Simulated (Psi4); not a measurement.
Single-point calculation, with input and output: HgF$_{2}$

The run: single-point calculation of HgF$_{2}$, SMILES [F][Hg][F]. Method and program: AQCC/def2-SV(P), RHF, core potentials def2 (Psi4 1.11).

The geometry comes from this level: GFN2-xTB.

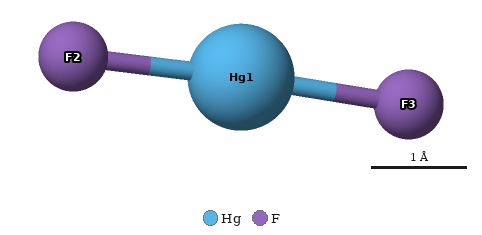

The structure (ball-and-stick view, seen at a tilt; atoms are numbered from 1 in the order of the input). Sticks mark near contacts. Bond lengths as drawn: F–Hg 1.85 Å.

### Results in brief

```tsv
quantity	value
outcome	converged
total energy	−351.687466 hartree
SCF energy	−351.183098 hartree
MP2 energy	−351.683137 hartree
correlation energy	−0.504369 hartree
basis functions	53
HOMO of the SCF reference	−14.53 eV
LUMO of the SCF reference	1.97 eV
hardware	1 thread of Intel Xeon (Granite Rapids), 16 GiB of memory available, shared host
wall time	2.4 s
peak memory	0.17 GiB
```

### Remarks

Settings chosen away from the usual ones: scf_initial_accelerator set to none.

### Input file (input.in)
```
memory 1600 MB

molecule molecule1 {
  0 1
  Hg    -0.022860    -0.013130    -0.000670
  F     -0.006300    -0.015450     1.845330
  F      0.029160     0.028590    -1.844660
  units angstrom
}

set {
  basis def2-SV(P)
  num_frozen_docc 2
  scf_initial_accelerator none
}

energy("aqcc")
```

Run as:
```bash
psi4 -i input.in -o input.out -n 1
```

### What the program printed
```
Psi4 1.11 release

   => Loading Basis Set <=

    Name: DEF2-SV(P)
    Role: ORBITAL
    Keyword: BASIS

    !!!  WARNING: ECP capability is in beta. Please check occupations closely.  !!!

         ---------------------------------------------------------
                                   SCF
                              RHF Reference
                        1 Threads,   1525 MiB Core
         ---------------------------------------------------------

  ==> Geometry <==

    Molecular point group: cs
    Full point group: Cs

    Geometry (in Angstrom), charge = 0, multiplicity = 1:

       Center              X                  Y                   Z               Mass
    ------------   -----------------  -----------------  -----------------  -----------------
         HG           0.006261788944    -0.000159135668     0.000000000000   201.970643400000
         F           -0.006940045125     1.845869392707     0.000000000000    18.998403162730
         F           -0.059628578090    -1.844177632981     0.000000000000    18.998403162730

  Running in cs symmetry.

  Rotational constants: A =    336.88338  B =      0.13030  C =      0.13025 [cm^-1]
  Rotational constants: A = 10099509.54077  B =   3906.40925  C =   3904.89886 [MHz]
  Nuclear repulsion =  114.833294417889121

  Charge       = 0
  Multiplicity = 1
  Electrons    = 38
  Nalpha       = 19
  Nbeta        = 19

  ==> Algorithm <==

  SCF Algorithm Type is PK.
  DIIS enabled.
  MOM disabled.
  Fractional occupation disabled.
  Guess Type is SAD.
  Energy threshold   = 1.00e-08
  Density threshold  = 1.00e-08
  Integral threshold = 1.00e-12

  ==> Primary Basis <==

  Basis Set: DEF2-SV(P)
    Blend: DEF2-SV(P)
    Number of shells: 23
    Number of basis functions: 53
    Number of Cartesian functions: 57
    Spherical Harmonics?: true
    Max angular momentum: 2

  Core potential: DEF2-SV(P)
    Number of shells: 4
    Number of ECP primitives: 10
    Number of ECP core electrons: 60
    Max angular momentum: 3

  ==> Integral Setup <==

  Using in-core PK algorithm.
   Calculation information:
      Number of atoms:                   3
      Number of AO shells:              23
      Number of primitives:             42
      Number of atomic orbitals:        57
      Number of basis functions:        53

      Integral cutoff                 1.00e-12
      Number of threads:                 1

  Performing in-core PK
  Using 2049192 doubles for integral storage.
  We computed 32880 shell quartets total.
  Whereas there are 38226 unique shell quartets.

  ==> DiskJK: Disk-Based J/K Matrices <==

    J tasked:                  Yes
    K tasked:                  Yes
    wK tasked:                  No
    Memory [MiB]:             1144
    Schwarz Cutoff:          1E-12

  Minimum eigenvalue in the overlap matrix is 8.7269917846E-03.
  Reciprocal condition number of the overlap matrix is 2.4410162520E-03.
    Using symmetric orthogonalization.

  ==> Pre-Iterations <==

  SCF Guess: Superposition of Atomic Densities via on-the-fly atomic UHF (no occupation information).

   -------------------------
    Irrep   Nso     Nmo
   -------------------------
     A'        38      38
     A"        15      15
   -------------------------
    Total      53      53
   -------------------------

  ==> Iterations <==

                        Total Energy        Delta E     RMS |[F,P]|

   @RHF iter SAD:  -349.72551126123852   -3.49726e+02   0.00000e+00
   @RHF iter   1:  -351.01382693836086   -1.28832e+00   1.43039e-02 DIIS
   @RHF iter   2:  -351.11640405751382   -1.02577e-01   1.09126e-02 DIIS
   @RHF iter   3:  -351.17770453380956   -6.13005e-02   1.37571e-03 DIIS
   @RHF iter   4:  -351.18252043349810   -4.81590e-03   4.09908e-04 DIIS
   @RHF iter   5:  -351.18306475288153   -5.44319e-04   1.34444e-04 DIIS
   @RHF iter   6:  -351.18309599276068   -3.12399e-05   2.46097e-05 DIIS
   @RHF iter   7:  -351.18309746389025   -1.47113e-06   6.20847e-06 DIIS
   @RHF iter   8:  -351.18309752776230   -6.38721e-08   1.17182e-06 DIIS
   @RHF iter   9:  -351.18309753081843   -3.05613e-09   2.05268e-07 DIIS
   @RHF iter  10:  -351.18309753086714   -4.87148e-11   9.22357e-08 DIIS
   @RHF iter  11:  -351.18309753087317   -6.02540e-12   1.22067e-08 DIIS
   @RHF iter  12:  -351.18309753087334   -1.70530e-13   2.66853e-09 DIIS
  Energy and wave function converged.

  ==> Post-Iterations <==

    Orbital Energies [Eh]
    ---------------------

    Doubly Occupied:

       1Ap   -26.231396     2Ap   -26.231192     3Ap    -5.148716
       4Ap    -3.145653     1App   -3.136048     5Ap    -3.136048
       6Ap    -1.498676     7Ap    -1.475582     8Ap    -0.773206
       9Ap    -0.753585     2App   -0.753518    10Ap    -0.703052
       3App   -0.703052    11Ap    -0.606766     4App   -0.606714
      12Ap    -0.584882     5App   -0.548159    13Ap    -0.547987
      14Ap    -0.533884

    Virtual:

      15Ap     0.072243     6App    0.088740    16Ap     0.089452
      17Ap     0.216165    18Ap     0.310111    19Ap     0.596310
       7App    0.596310     8App    0.695208    20Ap     0.695256
      21Ap     0.863488     9App    0.978943    22Ap     0.979858
      23Ap     1.170929    10App    1.549733    24Ap     1.549839
      25Ap     1.603291    26Ap     1.603667    27Ap     1.669666
      11App    1.669778    28Ap     2.078707    29Ap     2.156821
      30Ap     2.650468    12App    3.490686    31Ap     3.491125
      32Ap     3.501823    13App    3.501823    14App    3.511017
      33Ap     3.511017    34Ap     3.564412    15App    3.564458
      35Ap     3.696158    36Ap     3.762472    37Ap    33.685754
      38Ap   121.651644

    Final Occupation by Irrep:
             Ap   App
    DOCC [    14,    5 ]
    NA   [    14,    5 ]
    NB   [    14,    5 ]

  @RHF Final Energy:  -351.18309753087334

   => Energetics <=

    Nuclear Repulsion Energy =            114.8332944178891211
    One-Electron Energy =                -777.7965545207626974
    Two-Electron Energy =                 311.7801625720002789
    Total Energy =                       -351.1830975308733400

Computation Completed

Properties will be evaluated at   0.000000,   0.000000,   0.000000 [a0]

Properties computed using the SCF density matrix

 Multipole Moments:

 ------------------------------------------------------------------------------------
     Multipole            Electronic (a.u.)      Nuclear  (a.u.)        Total (a.u.)
 ------------------------------------------------------------------------------------

 L = 1.  Multiply by 2.5417464519 to convert [e a0] to [Debye]
 Dipole X            :          0.9668581           -0.8955069            0.0713512
 Dipole Y            :         -0.0254630            0.0227582           -0.0027048
 Dipole Z            :          0.0000000            0.0000000            0.0000000
 Magnitude           :                                                    0.0714025

 ------------------------------------------------------------------------------------

	total time  =          1 seconds =       0.02 minutes
 MINTS: Wrapper to libmints.

   Calculation information:
      Number of threads:                 1
      Number of atoms:                   3
      Number of AO shells:              23
      Number of SO shells:              23
      Number of primitives:             42
      Number of atomic orbitals:        57
      Number of basis functions:        53

      Number of irreps:                  2
      Integral cutoff                 1.00e-12
      Number of functions per irrep: [  38   15 ]

 OEINTS: Overlap, kinetic, potential, dipole, and quadrupole integrals
         stored in file 35.

      Computing two-electron integrals...done
      Computed 428701 non-zero two-electron integrals.
        Stored in file 33.

        ==> Transform all two-electron integrals <==

	Presorting SO-basis two-electron integrals.
	Sorting File: SO Ints (nn|nn) nbuckets = 1
	Constructing frozen core operators
	Starting first half-transformation.
	Sorting half-transformed integrals.
	First half integral transformation complete.
	Starting second half-transformation.
	Two-electron integral transformation complete.

	total time  =          0 seconds =       0.00 minutes

        **********************************************************
        *                                                        *
        *                   CCSD Integral Sort                   *
        *                                                        *
        **********************************************************

        CC integral sort will use                     16.21 mb

        Number of (ab|cd) temporary files:                2
        Number of (ab|ci) temporary files:                3
        Starting temporary file number:                 270

        Initial sort........done.

        Sort (IJ|KL)........done.
        Sort (IJ|KA) 1/2....done.
        Sort (IJ|KA) 2/2....done.
        Sort (IA|JB)........done.
        Sort (IJ|AB)........done.
        Sort (IA|BC) 1/3....done.
        Sort (IA|BC) 2/3....done.
        Sort (IA|BC) 3/3....done.
        Sort (AB|CD) 1/2....done.
        Sort (AB|CD) 2/2....done.

	total time  =          0 seconds =       0.00 minutes

        *******************************************************
        *                                                     *
        *                        AQCC                         *
        *         Averaged Quadratic Coupled Cluster          *
        *                                                     *
        *                                                     *
        *******************************************************

  ==> Input parameters <==

        Freeze core orbitals?                 yes
        Use frozen natural orbitals?           no
        r_convergence:                  1.000e-07
        e_convergence:                  1.000e-06
        Number of DIIS vectors:                 8
        Number of frozen core orbitals:         2
        Number of active occupied orbitals:    17
        Number of active virtual orbitals:     34
        Number of frozen virtual orbitals:      0

  ==> Memory <==

        available memory =                           1525.88 mb
        minimum memory requirements for QCISD =         7.68 mb
        (T) algorithm:                                  6.56 mb (low-memory)
        memory requirements for QCISD(T) =              6.56 mb

  ==> Define tiling <==

        v(ab,cd) diagrams will be evaluated in   1 blocks.
        v(ab,ci) diagrams will be evaluated in   1 blocks over ov2.
        v(ab,ci) diagrams will be evaluated in   1 blocks over ov.

  Allocate cpu memory (    12.78 mb).....done.
  Initialize cpu memory..................done.

  Begin AQCC iterations

   Iter  DIIS          Energy       d(Energy)          |d(T)|     time
      0   0 1   -0.5000393019   -0.5000393019    0.2929509309        0
      1   1 1   -0.4836144189    0.0164248831    0.0788887179        0
      2   2 1   -0.5004447781   -0.0168303592    0.0309634103        0
      3   3 1   -0.5031285467   -0.0026837686    0.0170608330        0
      4   4 1   -0.5041843865   -0.0010558398    0.0061398117        0
      5   5 1   -0.5043332944   -0.0001489080    0.0026234179        0
      6   6 1   -0.5043648794   -0.0000315850    0.0008832029        0
      7   7 1   -0.5043681127   -0.0000032333    0.0003542746        0
      8   8 1   -0.5043686129   -0.0000005002    0.0001405396        0
      9   8 2   -0.5043686961   -0.0000000832    0.0000511892        0
     10   8 3   -0.5043687075   -0.0000000114    0.0000136674        0
     11   8 4   -0.5043687083   -0.0000000008    0.0000050809        1
     12   8 5   -0.5043687084   -0.0000000001    0.0000017213        0
     13   8 6   -0.5043687084   -0.0000000000    0.0000007758        0
     14   8 7   -0.5043687084   -0.0000000000    0.0000003237        0
     15   8 8   -0.5043687084   -0.0000000000    0.0000001543        0
     16   8 1   -0.5043687084   -0.0000000000    0.0000000808        0

  AQCC iterations converged!

  AQCC variational energy:      -0.504368708376
  AQCC transition energy:       -0.504368709402

        OS SCS-MP2 correlation energy:          -0.426284974760
        SS SCS-MP2 correlation energy:          -0.048267274318
        SCS-MP2 correlation energy:             -0.474552249079
      * SCS-MP2 total energy:                 -351.657649779952

        OS MP2 correlation energy:              -0.355237478967
        SS MP2 correlation energy:              -0.144801822955
        MP2 correlation energy:                 -0.500039301922
      * MP2 total energy:                     -351.683136832795

        OS AQCC correlation energy:             -0.375979230153
        SS AQCC correlation energy:             -0.128389479249
        AQCC correlation energy:                -0.504368708376
      * AQCC total energy:                    -351.687466239249

  Total time for AQCC iterations:       0.62 s (user)
                                        0.30 s (system)
                                           1 s (total)

  Time per iteration:                   0.04 s (user)
                                        0.02 s (system)
                                        0.06 s (total)

	total time  =          1 seconds =       0.02 minutes

    Psi4 run time: 0:00:01.61
```

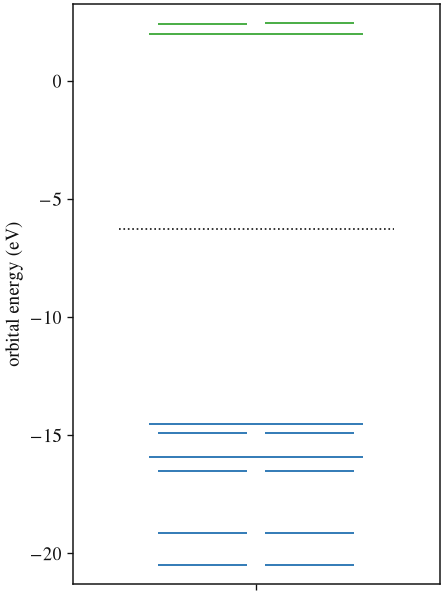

Orbital energies near the frontier (SCF reference); the dotted line parts filled from empty levels, and levels within 0.02 eV of each other stand side by side. Highest filled −14.53 eV, lowest empty 1.97 eV, 16.50 eV apart.
